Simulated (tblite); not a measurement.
## Geometry relaxation of CH6AsB (part 1 of 2)

- system: CH6AsB, SMILES BC[AsH2]
- method: GFN2-xTB, R-SCC (tblite 0.8.0)

The geometry comes from this level: GFN2-xTB.

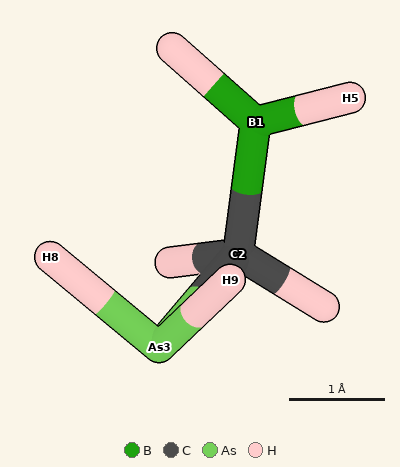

Fig. 1: The structure as given in the input (stick view, seen at a tilt; atoms are numbered from 1 in the order of the input).

Input file (run.py):
```python
import json
import numpy as np
from tblite.interface import Calculator
from tblite.interface import symbols_to_numbers
from scipy.optimize import minimize

symbols = list(map(str, np.loadtxt("start.xyz", skiprows=2, usecols=0, dtype=str, ndmin=1)))
numbers = np.array(symbols_to_numbers(symbols))
positions = np.loadtxt("start.xyz", skiprows=2, usecols=(1, 2, 3), ndmin=2) / 0.5291772

tb = Calculator("GFN2-xTB", numbers, positions, charge=0, uhf=0)
tb.set("verbosity", 0)
tb.set("accuracy", 0.01)
last, frames, energies, grads = [None], [], [], []

def fun(x):
    tb.update(x.reshape(-1, 3))
    last[0] = tb.singlepoint(last[0])
    return float(last[0].get('energy')), last[0].get('gradient').ravel()

def show(x):
    e, g = fun(x)
    frames.append(x.reshape(-1, 3).tolist())
    energies.append(e)
    grads.append(g.reshape(-1, 3).tolist())
    print(f"{len(energies) - 1:4d} {e:16.9f} {np.abs(g).max():12.3e} {np.linalg.norm(g):12.3e}")

print("step      energy/Eh       max grad     grad norm")
show(positions.ravel())
opt = minimize(fun, positions.ravel(), jac=True, method="BFGS", callback=show, options={"gtol": 3e-05, "maxiter": 500})
print("converged:", opt.success, "-", opt.message)
fun(opt.x)
sp = last[0]
final = opt.x.reshape(-1, 3)
print("final geometry (angstrom)")
for s, p in zip(symbols, final * 0.529177210903):
    print(f"{s:<2} {p[0]:12.6f} {p[1]:12.6f} {p[2]:12.6f}")
print(f"Energy: {sp.get('energy') * 2625.4996:.8f} kJ/mol")
eps = np.atleast_2d(sp.get("orbital-energies")) * 27.211386
occ = np.atleast_2d(sp.get("orbital-occupations"))
filled = occ.sum(axis=0) if eps.shape[0] == 1 else occ[0]
homo = np.nonzero(filled > 0.5)[0].max()
print(f"HOMO {eps[0, homo]:.4f} eV")
if homo + 1 < eps.shape[1]:
    print(f"LUMO {eps[0, homo + 1]:.4f} eV, gap {eps[0, homo + 1] - eps[0, homo]:.4f} eV")
mu = sp.get("dipole") * 2.541746
print(f"dipole: {np.linalg.norm(mu):.4f} D, components " + " ".join(f"{c:.4f}" for c in mu))
q = sp.get("charges")
print("Charges:", " ".join(f"{s}{i + 1}={c:+.4f}" for i, (s, c) in enumerate(zip(symbols, q))))
out = {k: np.asarray(sp.get(k)).tolist() for k in ("energy", "gradient", "charges", "dipole", "orbital-energies", "orbital-occupations")}
out.update(symbols=symbols, positions=(positions * 0.529177210903).tolist(), final=final.tolist(), frames=frames, step_energies=energies, grads=grads, success=bool(opt.success))
json.dump(out, open("results.json", "w"))
```

File start.xyz:
```
9

B     -0.416560     0.475460    -0.921020
C      0.888730     0.166800    -0.161320
As     0.125860    -0.669970     1.497590
H     -0.914660    -0.344270    -1.595690
H     -0.953030     1.506880    -0.768600
H      1.489250     1.014930     0.173560
H      1.559790    -0.583620    -0.583930
H     -0.662100    -1.736390     0.791120
H     -1.117270     0.170190     1.568290
```

Hardware: 1 thread of Intel Xeon @ 2.50GHz (Skylake/Cascade Lake), 189 GiB of memory available, shared host.

Launched with:
```bash
python run.py
```

Output:
```
step      energy/Eh       max grad     grad norm
   0     -8.773414452    3.013e-04    6.974e-04
   1     -8.773414853    2.016e-04    4.717e-04
   2     -8.773415266    1.400e-04    2.665e-04
   3     -8.773415342    1.149e-04    2.319e-04
   4     -8.773415455    9.770e-05    2.142e-04
   5     -8.773415564    1.002e-04    2.645e-04
   6     -8.773415692    1.532e-04    3.000e-04
   7     -8.773415845    1.980e-04    2.831e-04
   8     -8.773415968    1.764e-04    2.600e-04
   9     -8.773416106    1.149e-04    3.092e-04
  10     -8.773416332    1.766e-04    4.405e-04
  11     -8.773416718    2.495e-04    6.070e-04
  12     -8.773417383    3.221e-04    7.831e-04
  13     -8.773418480    3.717e-04    9.436e-04
  14     -8.773420055    4.398e-04    1.025e-03
  15     -8.773421336    3.831e-04    9.128e-04
  16     -8.773422704    3.328e-04    7.703e-04
  17     -8.773423862    3.016e-04    8.038e-04
  18     -8.773424916    3.117e-04    8.470e-04
  19     -8.773426050    2.854e-04    7.562e-04
  20     -8.773426959    2.115e-04    5.595e-04
  21     -8.773427460    1.922e-04    4.655e-04
  22     -8.773427814    1.957e-04    4.763e-04
  23     -8.773428304    1.865e-04    5.426e-04
  24     -8.773428935    2.934e-04    6.182e-04
  25     -8.773429700    3.738e-04    6.783e-04
  26     -8.773430600    3.551e-04    7.401e-04
  27     -8.773431729    3.161e-04    8.124e-04
  28     -8.773433153    3.570e-04    8.535e-04
  29     -8.773434771    3.554e-04    8.113e-04
  30     -8.773436161    3.469e-04    7.470e-04
  31     -8.773437276    3.528e-04    8.097e-04
  32     -8.773438774    3.830e-04    9.635e-04
  33     -8.773441029    5.112e-04    1.140e-03
  34     -8.773443604    4.719e-04    1.076e-03
  35     -8.773445457    3.424e-04    7.575e-04
  36     -8.773446182    2.291e-04    5.981e-04
  37     -8.773446537    2.039e-04    4.656e-04
  38     -8.773446925    1.810e-04    4.390e-04
  39     -8.773447508    1.926e-04    4.669e-04
  40     -8.773448114    2.484e-04    5.779e-04
  41     -8.773448850    3.108e-04    6.567e-04
  42     -8.773449837    2.943e-04    6.297e-04
  43     -8.773450542    2.053e-04    4.576e-04
  44     -8.773450855    1.349e-04    2.815e-04
  45     -8.773450970    7.583e-05    2.102e-04
  46     -8.773451043    8.170e-05    1.992e-04
  47     -8.773451130    9.643e-05    2.116e-04
  48     -8.773451229    8.588e-05    2.126e-04
  49     -8.773451310    8.851e-05    1.794e-04
  50     -8.773451360    6.675e-05    1.542e-04
  51     -8.773451406    6.446e-05    1.706e-04
  52     -8.773451477    7.188e-05    2.248e-04
  53     -8.773451594    1.012e-04    2.822e-04
  54     -8.773451771    1.210e-04    3.093e-04
  55     -8.773451938    1.021e-04    2.269e-04
  56     -8.773452005    5.672e-05    1.310e-04
  57     -8.773452032    5.038e-05    9.903e-05
  58     -8.773452048    5.128e-05    1.055e-04
  59     -8.773452073    4.836e-05    1.142e-04
  60     -8.773452112    4.787e-05    1.164e-04
  61     -8.773452151    4.734e-05    1.029e-04
  62     -8.773452171    3.168e-05    7.987e-05
  63     -8.773452181    2.378e-05    6.254e-05
converged: True - Optimization terminated successfully.
final geometry (angstrom)
B     -0.412982     0.439423    -0.943813
C      0.886027     0.168100    -0.159755
As     0.140473    -0.733903     1.473170
H     -0.839967    -0.372065    -1.673765
H     -1.015156     1.428100    -0.760821
H      1.443510     1.031607     0.208689
H      1.596599    -0.540924    -0.589460
H     -0.805991    -1.647043     0.746922
H     -0.992503     0.226715     1.698834
Energy: -23034.69519275 kJ/mol
HOMO -10.7272 eV
LUMO -6.3616 eV, gap 4.3656 eV
dipole: 0.5839 D, components 0.5582 0.1176 -0.1245
Charges: B1=+0.2310 C2=-0.1582 As3=+0.1216 H4=-0.1052 H5=-0.1052 H6=+0.0389 H7=+0.0389 H8=-0.0309 H9=-0.0309
```

Trajectory as extended XYZ (Å, eV, eV/Å), 24 of the 64 frames kept, from step=0 to step=63:
```
9
Properties=species:S:1:pos:R:3:forces:R:3 step=0 energy=-238.73677
B    -0.4166    0.4755   -0.9210   -0.0109  -0.0099  -0.0013
C     0.8887    0.1668   -0.1613    0.0064   0.0001  -0.0135
As    0.1259   -0.6700    1.4976    0.0052  -0.0106   0.0086
H    -0.9147   -0.3443   -1.5957    0.0097   0.0155   0.0048
H    -0.9530    1.5069   -0.7686    0.0016  -0.0089  -0.0043
H     1.4892    1.0149    0.1736   -0.0003  -0.0006   0.0005
H     1.5598   -0.5836   -0.5839   -0.0033   0.0059   0.0025
H    -0.6621   -1.7364    0.7911   -0.0024   0.0002  -0.0010
H    -1.1173    0.1702    1.5683   -0.0060   0.0082   0.0037
9
Properties=species:S:1:pos:R:3:forces:R:3 step=3 energy=-238.73679
B    -0.4169    0.4751   -0.9209    0.0023   0.0004   0.0055
C     0.8888    0.1669   -0.1618   -0.0013   0.0006   0.0024
As    0.1260   -0.6704    1.4979   -0.0016  -0.0001  -0.0008
H    -0.9143   -0.3437   -1.5957    0.0006  -0.0002  -0.0059
H    -0.9530    1.5064   -0.7688   -0.0021  -0.0026  -0.0018
H     1.4892    1.0149    0.1736   -0.0007   0.0003  -0.0007
H     1.5598   -0.5834   -0.5839    0.0024  -0.0004  -0.0027
H    -0.6622   -1.7364    0.7911   -0.0022   0.0001  -0.0002
H    -1.1175    0.1706    1.5685    0.0025   0.0018   0.0042
9
Properties=species:S:1:pos:R:3:forces:R:3 step=5 energy=-238.73680
B    -0.4169    0.4750   -0.9204   -0.0018  -0.0027  -0.0037
C     0.8888    0.1669   -0.1619    0.0042  -0.0049   0.0052
As    0.1260   -0.6706    1.4980   -0.0017   0.0020  -0.0024
H    -0.9141   -0.3434   -1.5960    0.0017  -0.0005  -0.0035
H    -0.9531    1.5061   -0.7690   -0.0036   0.0020   0.0011
H     1.4892    1.0149    0.1735    0.0000   0.0014   0.0004
H     1.5599   -0.5834   -0.5841   -0.0005   0.0020  -0.0008
H    -0.6625   -1.7364    0.7910   -0.0025   0.0006  -0.0001
H    -1.1174    0.1709    1.5689    0.0042   0.0000   0.0038
9
Properties=species:S:1:pos:R:3:forces:R:3 step=8 energy=-238.73681
B    -0.4169    0.4745   -0.9200   -0.0006   0.0006  -0.0091
C     0.8891    0.1667   -0.1615   -0.0022   0.0004  -0.0018
As    0.1258   -0.6708    1.4980    0.0034  -0.0021   0.0010
H    -0.9134   -0.3431   -1.5973    0.0027  -0.0025  -0.0005
H    -0.9538    1.5055   -0.7693   -0.0012   0.0000   0.0042
H     1.4890    1.0151    0.1735   -0.0003  -0.0007   0.0022
H     1.5602   -0.5831   -0.5845   -0.0008   0.0010   0.0023
H    -0.6632   -1.7362    0.7909   -0.0032   0.0026  -0.0001
H    -1.1167    0.1715    1.5702    0.0022   0.0006   0.0016
9
Properties=species:S:1:pos:R:3:forces:R:3 step=11 energy=-238.73683
B    -0.4170    0.4739   -0.9209    0.0088   0.0109   0.0043
C     0.8890    0.1663   -0.1610   -0.0117   0.0128  -0.0115
As    0.1261   -0.6715    1.4980    0.0044  -0.0063   0.0027
H    -0.9120   -0.3431   -1.5994    0.0004  -0.0057  -0.0031
H    -0.9551    1.5047   -0.7690    0.0036  -0.0094   0.0019
H     1.4887    1.0152    0.1739   -0.0052  -0.0054   0.0015
H     1.5605   -0.5825   -0.5848    0.0008  -0.0027   0.0033
H    -0.6650   -1.7355    0.7908   -0.0027   0.0050   0.0008
H    -1.1151    0.1725    1.5725    0.0016   0.0007   0.0001
9
Properties=species:S:1:pos:R:3:forces:R:3 step=14 energy=-238.73692
B    -0.4168    0.4721   -0.9251    0.0153   0.0119   0.0226
C     0.8875    0.1658   -0.1605   -0.0092   0.0178  -0.0180
As    0.1280   -0.6758    1.4984   -0.0018  -0.0023  -0.0085
H    -0.9040   -0.3435   -1.6110   -0.0004  -0.0014  -0.0007
H    -0.9616    1.4988   -0.7669    0.0082  -0.0171  -0.0049
H     1.4862    1.0152    0.1761   -0.0164  -0.0049   0.0023
H     1.5621   -0.5796   -0.5858   -0.0035  -0.0078   0.0060
H    -0.6748   -1.7309    0.7902   -0.0018   0.0113   0.0034
H    -1.1066    0.1779    1.5846    0.0095  -0.0074  -0.0022
9
Properties=species:S:1:pos:R:3:forces:R:3 step=16 energy=-238.73699
B    -0.4162    0.4708   -0.9280    0.0013  -0.0062   0.0096
C     0.8862    0.1660   -0.1609    0.0065  -0.0005  -0.0037
As    0.1296   -0.6796    1.4984   -0.0017   0.0062  -0.0171
H    -0.8971   -0.3436   -1.6206    0.0027   0.0069   0.0075
H    -0.9667    1.4931   -0.7653    0.0033  -0.0050  -0.0054
H     1.4833    1.0150    0.1781   -0.0143   0.0073   0.0050
H     1.5632   -0.5774   -0.5864   -0.0062  -0.0080   0.0052
H    -0.6833   -1.7265    0.7898   -0.0042   0.0111   0.0017
H    -1.0990    0.1822    1.5949    0.0128  -0.0119  -0.0029
9
Properties=species:S:1:pos:R:3:forces:R:3 step=19 energy=-238.73709
B    -0.4155    0.4690   -0.9297   -0.0122  -0.0120  -0.0097
C     0.8854    0.1663   -0.1617    0.0104  -0.0122   0.0116
As    0.1313   -0.6827    1.4967    0.0120  -0.0004  -0.0018
H    -0.8904   -0.3432   -1.6289   -0.0009   0.0003   0.0071
H    -0.9712    1.4872   -0.7644   -0.0029   0.0109  -0.0007
H     1.4792    1.0158    0.1806    0.0000   0.0147   0.0031
H     1.5637   -0.5762   -0.5863    0.0039  -0.0034  -0.0001
H    -0.6919   -1.7211    0.7895   -0.0097   0.0025  -0.0071
H    -1.0905    0.1851    1.6041   -0.0006  -0.0003  -0.0025
9
Properties=species:S:1:pos:R:3:forces:R:3 step=22 energy=-238.73713
B    -0.4155    0.4668   -0.9322    0.0029   0.0038   0.0073
C     0.8850    0.1657   -0.1612   -0.0032   0.0047  -0.0014
As    0.1336   -0.6860    1.4957   -0.0001  -0.0101   0.0066
H    -0.8842   -0.3434   -1.6370   -0.0070  -0.0080   0.0024
H    -0.9760    1.4825   -0.7634    0.0035  -0.0009  -0.0031
H     1.4756    1.0172    0.1829   -0.0017   0.0001  -0.0042
H     1.5649   -0.5749   -0.5866    0.0084   0.0040   0.0012
H    -0.7009   -1.7161    0.7886   -0.0046   0.0047  -0.0063
H    -1.0826    0.1883    1.6133    0.0018   0.0018  -0.0025
9
Properties=species:S:1:pos:R:3:forces:R:3 step=25 energy=-238.73718
B    -0.4158    0.4657   -0.9323    0.0059  -0.0043   0.0014
C     0.8851    0.1656   -0.1608   -0.0024   0.0012  -0.0025
As    0.1351   -0.6888    1.4958   -0.0192   0.0013  -0.0070
H    -0.8834   -0.3447   -1.6384   -0.0026  -0.0001   0.0100
H    -0.9769    1.4812   -0.7638    0.0050  -0.0054  -0.0025
H     1.4736    1.0188    0.1834   -0.0014  -0.0093  -0.0038
H     1.5669   -0.5741   -0.5861   -0.0001   0.0161   0.0037
H    -0.7056   -1.7129    0.7866    0.0027   0.0022  -0.0031
H    -1.0792    0.1893    1.6156    0.0121  -0.0016   0.0039
9
Properties=species:S:1:pos:R:3:forces:R:3 step=27 energy=-238.73724
B    -0.4155    0.4637   -0.9328   -0.0061  -0.0109  -0.0151
C     0.8849    0.1656   -0.1607    0.0014  -0.0082   0.0068
As    0.1361   -0.6930    1.4953   -0.0122   0.0090  -0.0162
H    -0.8808   -0.3462   -1.6416    0.0017   0.0039   0.0163
H    -0.9789    1.4778   -0.7641    0.0034  -0.0031   0.0002
H     1.4703    1.0203    0.1842    0.0051  -0.0035   0.0041
H     1.5694   -0.5717   -0.5854   -0.0013   0.0139  -0.0003
H    -0.7131   -1.7079    0.7840    0.0020  -0.0054  -0.0050
H    -1.0723    0.1914    1.6211    0.0060   0.0043   0.0093
```

Cost: the tblite run behind this (9 atoms in its input) took 1.9 s on one thread of Intel Xeon at 2.5 GHz (Skylake/Cascade Lake). The machine was shared with other jobs, which can slow a run.
